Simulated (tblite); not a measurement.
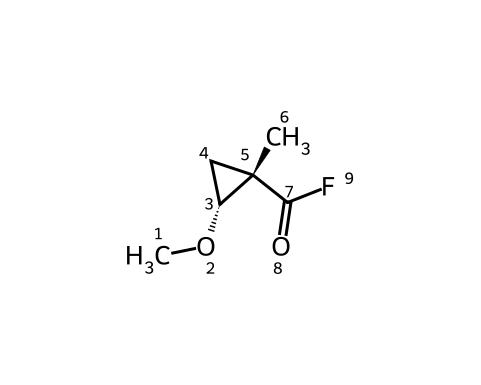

Skeletal drawing with numbered atoms; wedges and dashes mark any stereocentres. The configuration is that of a computed structure (GFN2-xTB).

> What are the Cahn–Ingold–Prelog descriptors?

C3: R; C5: S.

> Write the isomeric SMILES.

CO[C@@H]1C[C@]1(C)C(=O)F
